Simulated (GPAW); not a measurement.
# Work function of 2H-MoSTe monolayer at several levels, part 3 of 3

Wanted: work functions and dipole of 2H-MoSTe monolayer, with the cost of each level. Where a layer proves gapped, the work function hangs on where the smearing puts the Fermi level, and the band edges take its place.

GPAW 26.7.0; GPAW, PAW setups; layer in a repeated cell with vacuum, relaxation of atoms and in-plane cell (the session's first sound run).

So far, upper work function (eV): step 3 (the slab's potential, PBE, GPAW) 5.37; step 7 (self-consistent run: xc = "revPBE") 5.28; step 8 (self-consistent run: xc = "LDA") 5.59; step 9 (real-space grid: mode = "fd", PBE, GPAW) 5.37; step 10 (atomic orbitals: mode = "lcao", PBE, GPAW) 5.39.

## Step 11: The ladder

Times are for 1 thread of Arm Neoverse V1, shared host. The runs compared:

```
no.         run  upper ionisation energy (eV)  time  memory (GiB)
  1          pw                         5.871  16 s          0.18
  2  optPBE vdW                         6.128  23 s           0.3
  3        RPBE                         5.790  15 s          0.18
  4     vdW DF2                         6.286  24 s           0.3
  5      revPBE                         5.778  15 s          0.18
  6         LDA                         6.090  15 s          0.18
  7          fd                         5.870  56 s          0.36
  8        lcao                         5.844  68 s          0.27
```

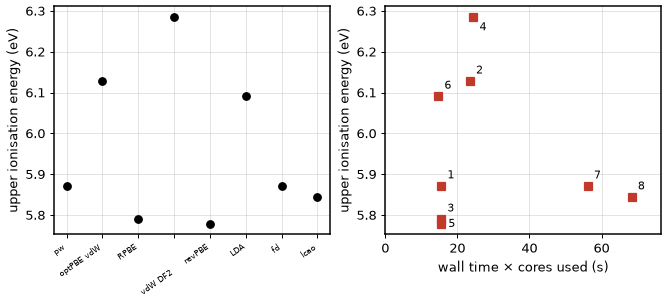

The series as plots; the last panel sets the first result against cost, with the runs numbered as in the table.

## Step 12: Side by side

Results and costs are gathered.

This step: comparison of work functions, dipole and cost (GPAW 26.7.0).

Ladder, by row:

```
      step  code  work function, upper (eV)  work function, lower (eV)  dipole (e Å)  wall time (s)  peak memory (GiB)  threads
        pw  GPAW                      5.368                      3.906      -0.07943          15.52               0.18        1
optPBE-vdW  GPAW                       5.62                      4.123      -0.08129          23.46                0.3        1
      RPBE  GPAW                      5.284                      3.798      -0.08073          15.48               0.18        1
   vdW-DF2  GPAW                      5.768                      4.227      -0.08369          24.43                0.3        1
    revPBE  GPAW                      5.276                      3.801      -0.08009          15.43               0.18        1
       LDA  GPAW                      5.594                      4.181      -0.07676          14.67               0.18        1
        fd  GPAW                      5.369                      3.909      -0.07902          56.17               0.36        1
      lcao  GPAW                      5.393                      3.845      -0.08376          68.35               0.27        1
```

## Step 13: A changed run

One more run, with changed settings.

This step: GPAW, PAW setups; slab in vacuum (GPAW 26.7.0).

run.py

```python
import json
import numpy as np
from ase import Atoms
from gpaw import GPAW, PW
from gpaw.external import ConstantElectricField

slab = Atoms(
    ['Te', 'Mo', 'S'],
    positions=[
        [0.00000, 1.94141, 8.00000],
        [-0.00000, 0.00000, 9.89988],
        [0.00000, 1.94141, 11.37313]],
    cell=[[3.36262, -0.0, 0.0], [-1.68131, 2.91212, 0.0], [0.0, 0.0, 19.3731]],
    pbc=[True, True, True])

slab.calc = GPAW(mode=PW(400), xc='PBE', kpts={'size': (9, 9, 1), 'gamma': True},
                 occupations={'name': 'fermi-dirac', 'width': 0.05}, nbands='160%',
                 convergence={'density': 1e-05}, maxiter=75,
                 external=ConstantElectricField(0.1, [0, 0, 1]),
                 symmetry={'tolerance': 1e-3}, txt='slab.txt')
result = {}
energy = slab.get_potential_energy()
fermi = slab.calc.get_fermi_level()
v = slab.calc.get_electrostatic_potential().mean((0, 1)) - fermi
n = slab.calc.get_pseudo_density().mean((0, 1))
L = slab.cell[2, 2]
z = np.arange(len(v)) * L / len(v)
low, high = slab.positions[:, 2].min(), slab.positions[:, 2].max()
below, above = np.interp([low - 5.8, high + 5.8], z, v)
slopes = [np.interp(x, z, np.gradient(v, z)) for x in (low - 5.8, high + 5.8)]
eps = np.array([[slab.calc.get_eigenvalues(k, s) for k in range(len(slab.calc.get_ibz_k_points()))]
                for s in range(slab.calc.get_number_of_spins())]) - fermi
top, bottom = eps[eps < 0].max(), eps[eps > 0].min()
dipole = slab.get_dipole_moment()[2]
print(f'energy {energy:.4f} eV, Fermi level {fermi:.4f} eV, dipole {dipole:.5f} e A')
print(f'potential 5.8 A off the faces, from the Fermi level: lower {below:.4f} eV, upper {above:.4f} eV')
print(f'slope of the potential there: lower {slopes[0]:.5f}, upper {slopes[1]:.5f} eV/A')
print(f'nearest levels on the mesh: {top:.4f} and {bottom:.4f} eV')
print('magnetic moment', round(slab.get_magnetic_moment(), 3))
result.update(energy=energy, fermi=fermi, dipole=dipole, below=below, above=above, slopes=slopes, edges=[top, bottom],
              z=z.tolist(), v=v.tolist(), n=n.tolist(), positions=slab.positions.tolist(),
              forces=slab.get_forces(apply_constraint=False).tolist(), moments=slab.get_magnetic_moments().tolist())
json.dump(result, open('result.json', 'w'))
```

Launch:

```bash
OMP_NUM_THREADS=1 OPENBLAS_NUM_THREADS=1 python run.py
```

Output:

```text
energy -20.0760 eV, Fermi level -0.1852 eV, dipole -0.06843 e A
potential 5.8 A off the faces, from the Fermi level: lower 4.4990 eV, upper 4.7862 eV
slope of the potential there: lower -0.06526, upper -0.06530 eV/A
nearest levels on the mesh: -0.4999 and 0.5089 eV
magnetic moment 0.0
```

Wall time 43 s (1 thread of Arm Neoverse V1, shared host); peak memory 0.25 GiB.

The run finished. A setting was moved off its sound value on purpose, so it serves as a test and not as the result.

The fault put into the input: a field without a dipole layer in a repeating cell (field = 0.1, dipole = false and pbc_z = true).

Side by side:

```
                     quantity   this run  sound run  difference
dipole along the normal (e·Å)  -0.068432  -0.079428      0.0110
```

One result that differs is the dipole along the normal, -0.0684 e·Å against -0.0794 e·Å.

## Step 14: Summary of results

- work function, upper and lower face (Fermi level placed in the gap by the smearing): 5.368 and 3.906 eV
- ionisation energy from the upper face (highest filled level on the mesh): 5.87 eV
- electron affinity from the upper face (lowest empty Kohn-Sham level on the mesh): 4.86 eV
- dipole along the normal: -0.0794 e Å

In words: With plane waves and PBE the ionisation energy from the upper face is 5.87 eV and the Kohn-Sham electron affinity 4.86 eV. The two faces differ by 1.5 eV, the step that the slab's dipole makes (e p/(ε0 A) gives 1.5 eV), so the dipole layer is needed. The levels nearest the Fermi level on the mesh lie 1.01 eV apart, so the slab is gapped there: the smearing puts the Fermi level inside the gap, and from either face the ionisation energy is the work function plus 0.50 eV. Both are Kohn-Sham levels on the mesh, and semilocal gaps are too small, so the affinity tends to come out too large and the ionisation energy too small. Work functions of a gapped slab move with the place of the Fermi level in the gap; over the runs without a planted fault the highest filled level on the mesh lies 5.78 (revPBE) to 6.29 eV (vdW-DF2) under the upper vacuum level. With elements this heavy, spin-orbit coupling can move band edges by tenths of an eV. The relaxation of atoms and cell ran in a fully periodic cell without the dipole layer, so the atoms of this polar layer felt a small spurious field. The layer's cell and atoms come from the relaxation; spin-orbit coupling and temperature are left out.

[Logs are printed without paths, hosts, clocks, repeated set-up lines and the standing remarks that a program may print on its own settings, such as how far it seeks lower states.]

[Hosts, paths, dates, database ids (printed as entryN), source tags and the programs' standing remarks are cut or masked in the printed files.]
